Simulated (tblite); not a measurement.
**C$_{4}$H$_{9}$OSi: geometry relaxation**

C$_{4}$H$_{9}$OSi, multiplicity 2, computed with GFN2-xTB geometry optimisation, gas phase (tblite 0.8.0).

It belongs to a series of runs on one base structure; here: H removed from Si.

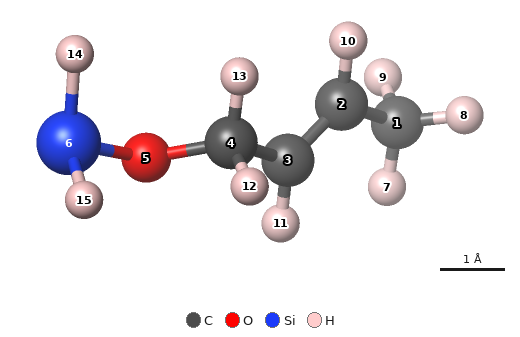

Fig. 1: The starting structure (ball-and-stick view, seen at a tilt; atoms are numbered from 1 in the order of the input). Bond lengths as drawn: C–C 1.33 to 1.50 Å, C–H 1.09 to 1.11 Å, C–O 1.41 Å, H–Si 1.47 to 1.48 Å and O–Si 1.67 Å.

The input
```
{"job": {"kind": "relax", "xc": "GFN2-xTB", "basis": "xTB"}, "charge": 0, "multiplicity": 2}
C      2.840300     0.426100    -0.105000
C      1.415500     0.362000     0.371100
C      0.457400    -0.330300    -0.239800
C     -0.974000    -0.396700     0.217200
O     -1.796200     0.047100    -0.835000
Si    -3.446300     0.087100    -0.608700
H      2.983500    -0.139800    -1.028800
H      3.514300     0.036800     0.663300
H      3.110900     1.466800    -0.298600
H      1.192000     0.907100     1.296000
H      0.668200    -0.873500    -1.159100
H     -1.208900    -1.451900     0.471600
H     -1.129500     0.216300     1.129600
H     -3.724100     0.930500     0.577000
H     -3.907500    -1.279500    -0.300000
```

The first line tells a small driver script what to run in tblite; the rest is the geometry in Å.

Machine: 1 CPU thread, shared host.

Launched with:
```bash
OMP_NUM_THREADS=1 python <driver script> task.json out
```

The program's output
```
step      E/eV     max force
  0    -514.29590    1.230
  1    -514.33934    0.565
  2    -514.35810    0.509
  3    -514.36496    0.305
  4    -514.36912    0.206
  5    -514.37257    0.190
  6    -514.37856    0.301
  7    -514.38233    0.244
  8    -514.38489    0.141
  9    -514.38740    0.191
 10    -514.39095    0.268
 11    -514.39522    0.327
 12    -514.39899    0.244
 13    -514.40137    0.109
 14    -514.40288    0.135
 15    -514.40432    0.120
 16    -514.40567    0.109
 17    -514.40668    0.122
 18    -514.40753    0.112
 19    -514.40836    0.091
 20    -514.40902    0.079
 21    -514.40942    0.047
 22    -514.40967    0.037
 23    -514.40992    0.056
 24    -514.41021    0.064
 25    -514.41046    0.043
 26    -514.41066    0.033
 27    -514.41087    0.048
 28    -514.41113    0.074
 29    -514.41142    0.072
 30    -514.41167    0.046
 31    -514.41188    0.041
 32    -514.41212    0.054
 33    -514.41245    0.068
 34    -514.41286    0.052
 35    -514.41326    0.055
 36    -514.41362    0.049
 37    -514.41397    0.076
 38    -514.41430    0.072
 39    -514.41458    0.046
 40    -514.41476    0.038
 41    -514.41487    0.030
 42    -514.41493    0.026
 43    -514.41497    0.013
 44    -514.41499    0.013
 45    -514.41502    0.015
 46    -514.41503    0.016
 47    -514.41505    0.013
 48    -514.41508    0.015
 49    -514.41511    0.014
 50    -514.41515    0.017
 51    -514.41518    0.014
 52    -514.41520    0.011
 53    -514.41521    0.010
 54    -514.41524    0.015
 55    -514.41526    0.015
 56    -514.41528    0.010
 57    -514.41529    0.011
 58    -514.41530    0.010
 59    -514.41531    0.010
 60    -514.41532    0.006
```

Trajectory as extended XYZ (Å, eV, eV/Å), 15 of the 61 frames kept, from step=0 to step=60
```
15
Properties=species:S:1:pos:R:3:forces:R:3 step=0 energy=-514.29590
C     2.8403    0.4261   -0.1050   -0.2120   0.0600   0.0370
C     1.4155    0.3620    0.3711   -0.1020  -0.1780  -0.0620
C     0.4574   -0.3303   -0.2398    0.1830   0.2350   0.2260
C    -0.9740   -0.3967    0.2172    0.5550  -0.1400   0.0810
O    -1.7962    0.0471   -0.8350   -1.1800  -0.0400   0.3450
Si   -3.4463    0.0871   -0.6087    1.0210  -0.1540   0.4310
H     2.9835   -0.1398   -1.0288   -0.0910   0.0470   0.2100
H     3.5143    0.0368    0.6633   -0.0910   0.0640  -0.1120
H     3.1109    1.4668   -0.2986    0.0190  -0.0890   0.0660
H     1.1920    0.9071    1.2960    0.1160  -0.2000  -0.4050
H     0.6682   -0.8735   -1.1591   -0.0800   0.1310   0.2070
H    -1.2089   -1.4519    0.4716   -0.0770   0.3210  -0.0830
H    -1.1295    0.2163    1.1296    0.0570  -0.1970  -0.3740
H    -3.7241    0.9305    0.5770   -0.0620  -0.0350  -0.3570
H    -3.9075   -1.2795   -0.3000   -0.0570   0.1760  -0.2100
15
Properties=species:S:1:pos:R:3:forces:R:3 step=4 energy=-514.36912
C     2.8322    0.4290   -0.1030    0.0260   0.0110  -0.0110
C     1.4189    0.3561    0.3681    0.0760   0.0610   0.0360
C     0.4617   -0.3237   -0.2378   -0.0190  -0.0610  -0.0810
C    -0.9528   -0.4006    0.2167    0.0290  -0.0200   0.0370
O    -1.8188    0.0392   -0.8104   -0.0150  -0.0050   0.0040
Si   -3.4210    0.0754   -0.5770    0.0610  -0.0340   0.0400
H     2.9759   -0.1389   -1.0178   -0.0430  -0.0360  -0.0140
H     3.5080    0.0408    0.6580   -0.0040   0.0010   0.0340
H     3.1114    1.4640   -0.2937   -0.0020   0.0410   0.0240
H     1.1980    0.8992    1.2782    0.0140   0.0170   0.0070
H     0.6648   -0.8664   -1.1491    0.0200  -0.0160  -0.0670
H    -1.2123   -1.4377    0.4663    0.0310  -0.0650   0.0090
H    -1.1224    0.2076    1.1112    0.1000   0.0400   0.0590
H    -3.7326    0.9342    0.5569   -0.1320   0.1570   0.0130
H    -3.9153   -1.2704   -0.3158   -0.1410  -0.0900  -0.0890
15
Properties=species:S:1:pos:R:3:forces:R:3 step=9 energy=-514.38740
C     2.8371    0.4336   -0.1039   -0.0100  -0.0050   0.0110
C     1.4244    0.3590    0.3630    0.0120   0.0010  -0.0060
C     0.4735   -0.3291   -0.2480   -0.0300  -0.0140  -0.0120
C    -0.9345   -0.4096    0.2264   -0.0240   0.0050  -0.0220
O    -1.8219    0.0317   -0.7895    0.0310  -0.0350   0.1330
Si   -3.4197    0.0628   -0.5450   -0.1800   0.0300  -0.0570
H     2.9634   -0.1449   -1.0160    0.0710   0.0580   0.0120
H     3.5057    0.0434    0.6641    0.0070   0.0070  -0.0320
H     3.1136    1.4721   -0.2868    0.0250  -0.0430  -0.0330
H     1.2036    0.9016    1.2743   -0.0240  -0.0200  -0.0180
H     0.6719   -0.8671   -1.1662    0.0250   0.0300   0.0390
H    -1.1974   -1.4485    0.4715    0.0750   0.0210   0.0590
H    -1.0815    0.2096    1.1206    0.0540  -0.0780   0.0010
H    -3.7794    0.9772    0.5398   -0.0280  -0.0720  -0.0750
H    -3.9633   -1.2837   -0.3534   -0.0050   0.1140  -0.0020
15
Properties=species:S:1:pos:R:3:forces:R:3 step=13 energy=-514.40137
C     2.8412    0.4363   -0.1030    0.0380   0.0120  -0.0360
C     1.4259    0.3607    0.3556    0.0550  -0.0230  -0.0010
C     0.4806   -0.3344   -0.2570   -0.0320   0.0920  -0.0480
C    -0.9214   -0.4208    0.2387    0.0100  -0.0160   0.0530
O    -1.8465    0.0205   -0.7402    0.0690  -0.0400   0.0390
Si   -3.4528    0.0687   -0.5508    0.0900   0.0090  -0.0500
H     2.9790   -0.1338   -1.0170    0.0300  -0.0300  -0.0200
H     3.5103    0.0458    0.6637   -0.0080   0.0020  -0.0010
H     3.1249    1.4701   -0.2926    0.0020   0.0440   0.0200
H     1.1993    0.8989    1.2686   -0.0040  -0.0210  -0.0320
H     0.6886   -0.8627   -1.1773   -0.0210  -0.0110   0.0230
H    -1.1558   -1.4610    0.5001   -0.0400  -0.0350  -0.0060
H    -1.0255    0.1901    1.1420   -0.0740   0.0010   0.0390
H    -3.8367    0.9969    0.5056   -0.0650  -0.0220   0.0010
H    -4.0155   -1.2674   -0.3856   -0.0480   0.0360   0.0180
15
Properties=species:S:1:pos:R:3:forces:R:3 step=17 energy=-514.40668
C     2.8492    0.4395   -0.1091   -0.0050   0.0020   0.0000
C     1.4340    0.3582    0.3500   -0.0210   0.0350  -0.0290
C     0.4800   -0.3230   -0.2644    0.0310  -0.0900   0.0770
C    -0.9140   -0.4278    0.2540   -0.0020   0.0040   0.0080
O    -1.8440    0.0101   -0.7179   -0.0020   0.0140  -0.0490
Si   -3.4507    0.0732   -0.5605    0.0030  -0.0030   0.0240
H     2.9921   -0.1338   -1.0213    0.0190   0.0190  -0.0040
H     3.5116    0.0476    0.6626    0.0180   0.0110  -0.0090
H     3.1297    1.4765   -0.2915    0.0050  -0.0090  -0.0010
H     1.1988    0.8941    1.2611    0.0500   0.0090   0.0140
H     0.6883   -0.8623   -1.1777   -0.0590   0.0100  -0.0190
H    -1.1460   -1.4714    0.5101    0.0260   0.0080   0.0000
H    -1.0205    0.1815    1.1591   -0.0340  -0.0240   0.0290
H    -3.8697    0.9965    0.4901   -0.0160  -0.0170  -0.0320
H    -4.0431   -1.2509   -0.3938   -0.0150   0.0300  -0.0080
15
Properties=species:S:1:pos:R:3:forces:R:3 step=21 energy=-514.40942
C     2.8535    0.4421   -0.1132    0.0010   0.0060  -0.0040
C     1.4372    0.3620    0.3437    0.0190  -0.0270   0.0330
C     0.4830   -0.3315   -0.2561   -0.0190   0.0170  -0.0010
C    -0.9110   -0.4318    0.2644   -0.0130  -0.0150  -0.0060
O    -1.8404    0.0060   -0.7124    0.0150  -0.0030   0.0290
Si   -3.4473    0.0753   -0.5639   -0.0100  -0.0010  -0.0180
H     3.0033   -0.1299   -1.0251   -0.0030   0.0200  -0.0080
H     3.5153    0.0510    0.6600    0.0000   0.0080  -0.0090
H     3.1337    1.4795   -0.2915    0.0090   0.0040  -0.0160
H     1.2091    0.8936    1.2593    0.0310   0.0150   0.0070
H     0.6758   -0.8606   -1.1797   -0.0240  -0.0040   0.0290
H    -1.1372   -1.4770    0.5156   -0.0200  -0.0140   0.0030
H    -1.0253    0.1716    1.1734    0.0000  -0.0170  -0.0190
H    -3.8918    0.9945    0.4764    0.0120   0.0290  -0.0010
H    -4.0622   -1.2369   -0.4002    0.0020  -0.0170  -0.0180
15
Properties=species:S:1:pos:R:3:forces:R:3 step=26 energy=-514.41066
C     2.8557    0.4446   -0.1166   -0.0020  -0.0030  -0.0080
C     1.4413    0.3579    0.3482   -0.0040   0.0260  -0.0170
C     0.4814   -0.3313   -0.2489    0.0020  -0.0120   0.0110
C    -0.9129   -0.4380    0.2702   -0.0040   0.0110   0.0140
O    -1.8398    0.0044   -0.7066    0.0000  -0.0130   0.0070
Si   -3.4477    0.0767   -0.5691   -0.0080  -0.0030   0.0080
H     3.0068   -0.1228   -1.0309   -0.0140  -0.0080  -0.0060
H     3.5191    0.0547    0.6557    0.0140   0.0010  -0.0190
H     3.1363    1.4823   -0.2959   -0.0240   0.0010   0.0060
H     1.2237    0.8969    1.2624   -0.0050  -0.0210   0.0080
H     0.6640   -0.8620   -1.1731    0.0290   0.0010   0.0090
H    -1.1399   -1.4845    0.5182   -0.0050   0.0090  -0.0090
H    -1.0292    0.1632    1.1786   -0.0080  -0.0010   0.0320
H    -3.8952    1.0008    0.4677    0.0160   0.0050  -0.0200
H    -4.0678   -1.2351   -0.4092    0.0140   0.0080  -0.0180
15
Properties=species:S:1:pos:R:3:forces:R:3 step=30 energy=-514.41167
C     2.8566    0.4466   -0.1226   -0.0190   0.0060  -0.0040
C     1.4438    0.3598    0.3490    0.0020  -0.0210   0.0270
C     0.4806   -0.3326   -0.2396   -0.0020  -0.0110   0.0050
C    -0.9142   -0.4419    0.2815    0.0060   0.0000  -0.0090
O    -1.8413   -0.0004   -0.6971    0.0420   0.0170   0.0100
Si   -3.4493    0.0777   -0.5731    0.0220   0.0030  -0.0200
H     3.0048   -0.1184   -1.0391   -0.0190   0.0020   0.0030
H     3.5269    0.0582    0.6454   -0.0110  -0.0020  -0.0260
H     3.1316    1.4861   -0.2991   -0.0080   0.0020  -0.0110
H     1.2351    0.8938    1.2682   -0.0200  -0.0020   0.0030
H     0.6634   -0.8636   -1.1641    0.0080   0.0060   0.0110
H    -1.1427   -1.4904    0.5196    0.0180   0.0140   0.0190
H    -1.0327    0.1547    1.1941   -0.0040  -0.0180  -0.0150
H    -3.8955    1.0113    0.4529   -0.0090   0.0090   0.0070
H    -4.0715   -1.2327   -0.4252   -0.0080  -0.0040   0.0000
15
Properties=species:S:1:pos:R:3:forces:R:3 step=34 energy=-514.41286
C     2.8512    0.4499   -0.1304    0.0100  -0.0020   0.0070
C     1.4455    0.3559    0.3587   -0.0080   0.0030   0.0070
C     0.4807   -0.3371   -0.2253    0.0250   0.0070   0.0050
C    -0.9144   -0.4458    0.2916    0.0120  -0.0240   0.0170
O    -1.8317    0.0019   -0.6898   -0.0350   0.0180  -0.0340
Si   -3.4419    0.0803   -0.5829    0.0180   0.0110   0.0190
H     2.9932   -0.1135   -1.0486   -0.0390   0.0090  -0.0180
H     3.5330    0.0608    0.6252    0.0120  -0.0050   0.0190
H     3.1208    1.4908   -0.3066   -0.0140   0.0030  -0.0150
H     1.2406    0.8895    1.2780   -0.0090   0.0100   0.0240
H     0.6656   -0.8648   -1.1502   -0.0090  -0.0180  -0.0210
H    -1.1434   -1.4935    0.5256   -0.0060  -0.0460   0.0100
H    -1.0416    0.1423    1.2073    0.0270   0.0290   0.0080
H    -3.8913    1.0216    0.4388   -0.0010  -0.0360  -0.0290
H    -4.0707   -1.2302   -0.4406    0.0170   0.0410   0.0020
15
Properties=species:S:1:pos:R:3:forces:R:3 step=39 energy=-514.41458
C     2.8453    0.4553   -0.1398   -0.0160   0.0060   0.0010
C     1.4485    0.3527    0.3742   -0.0060  -0.0030  -0.0050
C     0.4850   -0.3462   -0.2052   -0.0080  -0.0140   0.0040
C    -0.9098   -0.4592    0.3118    0.0030   0.0020  -0.0020
O    -1.8190    0.0026   -0.6748    0.0200  -0.0320   0.0110
Si   -3.4284    0.0877   -0.5954    0.0100   0.0200  -0.0400
H     2.9632   -0.1016   -1.0661   -0.0070   0.0020   0.0150
H     3.5460    0.0652    0.5989   -0.0050   0.0140  -0.0130
H     3.1022    1.4984   -0.3217    0.0080  -0.0010   0.0100
H     1.2476    0.8841    1.2967    0.0130  -0.0090  -0.0100
H     0.6667   -0.8700   -1.1342   -0.0040   0.0000   0.0120
H    -1.1422   -1.5094    0.5386   -0.0130   0.0220  -0.0100
H    -1.0379    0.1280    1.2288    0.0200  -0.0070  -0.0080
H    -3.8978    1.0331    0.4072   -0.0160   0.0150   0.0290
H    -4.0738   -1.2127   -0.4683    0.0030  -0.0150   0.0080
15
Properties=species:S:1:pos:R:3:forces:R:3 step=43 energy=-514.41497
C     2.8417    0.4571   -0.1417    0.0020   0.0050  -0.0050
C     1.4479    0.3516    0.3777    0.0020  -0.0040  -0.0010
C     0.4852   -0.3500   -0.1994    0.0030  -0.0050  -0.0020
C    -0.9095   -0.4617    0.3153   -0.0020  -0.0030  -0.0020
O    -1.8141    0.0001   -0.6742   -0.0060   0.0040  -0.0080
Si   -3.4236    0.0923   -0.6027   -0.0040   0.0020   0.0120
H     2.9540   -0.0989   -1.0687    0.0050  -0.0030  -0.0020
H     3.5483    0.0679    0.5914   -0.0060   0.0040   0.0000
H     3.0978    1.5002   -0.3240    0.0000   0.0090   0.0060
H     1.2503    0.8819    1.3010   -0.0010  -0.0020   0.0000
H     0.6661   -0.8723   -1.1288    0.0030  -0.0090  -0.0030
H    -1.1462   -1.5106    0.5396   -0.0060  -0.0040   0.0100
H    -1.0368    0.1257    1.2318    0.0030   0.0000   0.0020
H    -3.8965    1.0345    0.4048    0.0000  -0.0030  -0.0050
H    -4.0689   -1.2098   -0.4714    0.0080   0.0100  -0.0040
15
Properties=species:S:1:pos:R:3:forces:R:3 step=47 energy=-514.41505
C     2.8412    0.4587   -0.1432   -0.0010  -0.0020   0.0040
C     1.4481    0.3505    0.3778   -0.0040   0.0010  -0.0060
C     0.4857   -0.3523   -0.1986   -0.0020  -0.0050  -0.0010
C    -0.9092   -0.4633    0.3165    0.0010  -0.0020   0.0010
O    -1.8138   -0.0006   -0.6733    0.0060   0.0030   0.0080
Si   -3.4231    0.0941   -0.6025    0.0060   0.0030  -0.0040
H     2.9533   -0.0983   -1.0698    0.0070   0.0110  -0.0020
H     3.5479    0.0697    0.5897    0.0030   0.0000   0.0040
H     3.0967    1.5026   -0.3233   -0.0070  -0.0030  -0.0040
H     1.2512    0.8806    1.3015   -0.0030  -0.0040  -0.0040
H     0.6668   -0.8749   -1.1280    0.0010  -0.0060   0.0020
H    -1.1477   -1.5117    0.5424   -0.0020   0.0010   0.0010
H    -1.0344    0.1244    1.2333   -0.0040   0.0010  -0.0060
H    -3.8987    1.0360    0.4027    0.0000   0.0060   0.0070
H    -4.0683   -1.2073   -0.4743   -0.0020  -0.0050  -0.0010
15
Properties=species:S:1:pos:R:3:forces:R:3 step=51 energy=-514.41518
C     2.8402    0.4602   -0.1440    0.0000   0.0000   0.0010
C     1.4471    0.3486    0.3763    0.0020  -0.0090   0.0020
C     0.4857   -0.3575   -0.1979    0.0070  -0.0010   0.0040
C    -0.9094   -0.4655    0.3173    0.0050   0.0030   0.0070
O    -1.8114    0.0007   -0.6724   -0.0090   0.0030  -0.0070
Si   -3.4207    0.0973   -0.6025   -0.0010   0.0010   0.0000
H     2.9553   -0.0941   -1.0718    0.0020   0.0030   0.0010
H     3.5475    0.0723    0.5891    0.0000   0.0020  -0.0010
H     3.0924    1.5050   -0.3230   -0.0040  -0.0010   0.0010
H     1.2502    0.8776    1.3006   -0.0080   0.0030  -0.0060
H     0.6680   -0.8814   -1.1263   -0.0060  -0.0060  -0.0010
H    -1.1523   -1.5122    0.5460    0.0030  -0.0030  -0.0100
H    -1.0341    0.1242    1.2324    0.0060   0.0060   0.0110
H    -3.8984    1.0380    0.4039    0.0060  -0.0030  -0.0010
H    -4.0645   -1.2053   -0.4769   -0.0030   0.0010  -0.0010
15
Properties=species:S:1:pos:R:3:forces:R:3 step=56 energy=-514.41528
C     2.8398    0.4615   -0.1445    0.0000   0.0000   0.0000
C     1.4474    0.3449    0.3758   -0.0040   0.0070  -0.0030
C     0.4864   -0.3626   -0.1969   -0.0040   0.0020  -0.0030
C    -0.9087   -0.4665    0.3195   -0.0020  -0.0010  -0.0050
O    -1.8102    0.0020   -0.6707    0.0050   0.0040   0.0050
Si   -3.4194    0.0997   -0.6027    0.0020  -0.0010  -0.0030
H     2.9575   -0.0899   -1.0736   -0.0020  -0.0060   0.0010
H     3.5482    0.0753    0.5882    0.0060   0.0010  -0.0010
H     3.0876    1.5075   -0.3222   -0.0010   0.0030   0.0050
H     1.2471    0.8764    1.2979    0.0010   0.0030   0.0010
H     0.6669   -0.8888   -1.1244   -0.0020  -0.0050   0.0030
H    -1.1544   -1.5129    0.5463    0.0000   0.0020   0.0030
H    -1.0309    0.1244    1.2348    0.0020  -0.0090  -0.0050
H    -3.8975    1.0396    0.4037    0.0030   0.0000   0.0030
H    -4.0642   -1.2026   -0.4805   -0.0050   0.0000   0.0000
15
Properties=species:S:1:pos:R:3:forces:R:3 step=60 energy=-514.41532
C     2.8396    0.4621   -0.1446   -0.0010   0.0010   0.0010
C     1.4468    0.3444    0.3750    0.0000   0.0010  -0.0010
C     0.4863   -0.3644   -0.1971    0.0040   0.0000   0.0010
C    -0.9087   -0.4670    0.3194    0.0020  -0.0020   0.0020
O    -1.8092    0.0036   -0.6700   -0.0030   0.0010  -0.0040
Si   -3.4185    0.1005   -0.6031   -0.0010   0.0010   0.0010
H     2.9580   -0.0893   -1.0737   -0.0020   0.0020   0.0030
H     3.5492    0.0769    0.5877   -0.0030   0.0010   0.0000
H     3.0854    1.5089   -0.3209    0.0020  -0.0030  -0.0020
H     1.2458    0.8767    1.2966    0.0010   0.0030  -0.0030
H     0.6661   -0.8930   -1.1231    0.0040  -0.0010  -0.0010
H    -1.1556   -1.5129    0.5465   -0.0020  -0.0050  -0.0020
H    -1.0294    0.1231    1.2350   -0.0020   0.0000   0.0040
H    -3.8957    1.0398    0.4045    0.0020  -0.0010   0.0010
H    -4.0644   -1.2015   -0.4815   -0.0010   0.0020  -0.0010
```

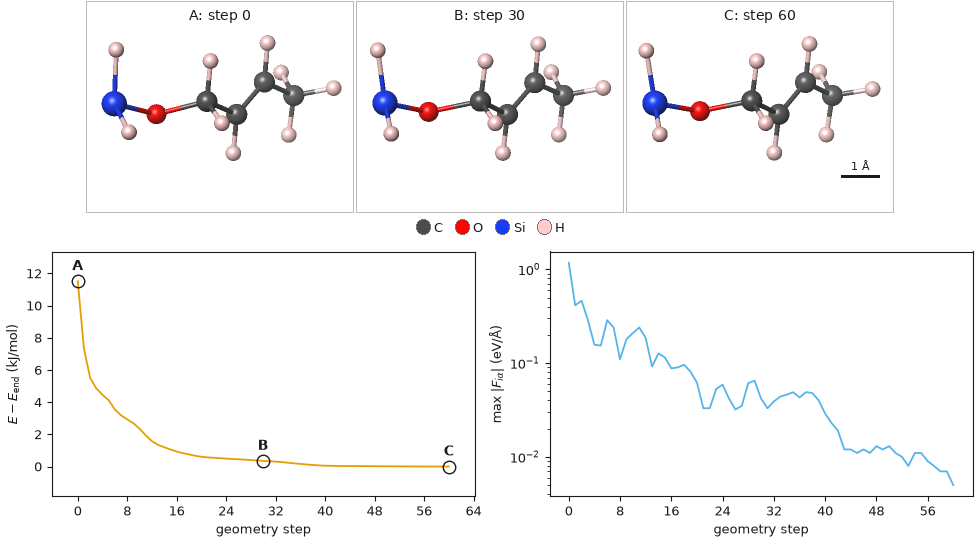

Fig. 2: Frames of the relaxation (ball-and-stick view, seen at a tilt) above the curves, on which the letters mark them (steps are counted from 0).

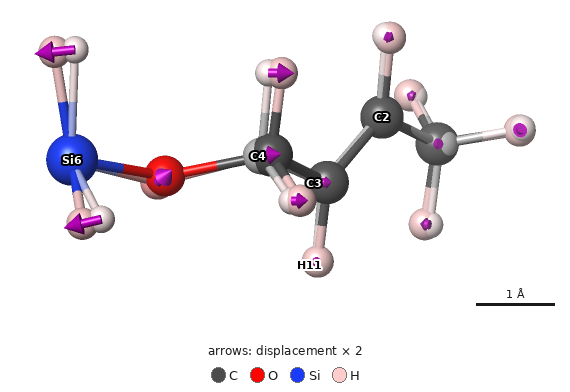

Fig. 3: Start (faint) and end (solid) with the displacements as pink arrows, magnified 2 times (ball-and-stick view, seen at a tilt). The two geometries are laid on each other by the best rigid fit. The atom that moves furthest after the best rigid fit is H14 (0.27 Å). By element the largest moves are H 0.27 Å, O 0.17 Å, C 0.14 Å, Si 0.03 Å. Among the contacts that change: O5–Si6 1.666 → 1.614 Å, Si6–H14 1.481 → 1.458 Å, Si6–H15 1.475 → 1.458 Å, C2–H10 1.097 → 1.083 Å. Among the angles that change: C4–O5–Si6 119.0° → 128.6°, O5–Si6–H14 107.9° → 113.2°, H14–Si6–H15 107.5° → 111.9°. Over 60 geometry steps the energy falls by 11.5 kJ/mol. The largest force component goes from 1.2 to 0.005 eV/Å. (Atoms are counted from 1 in the order of the input.)

Key numbers

```csv
quantity,value
outcome,converged
total energy,−514.4153 eV
peak memory,0.18 GiB
```

The GFN2-xTB geometry optimisation behind this (15 atoms in its input) needed 0.46 s on one thread of AMD EPYC 7B13. The machine was shared, so the time is rough.
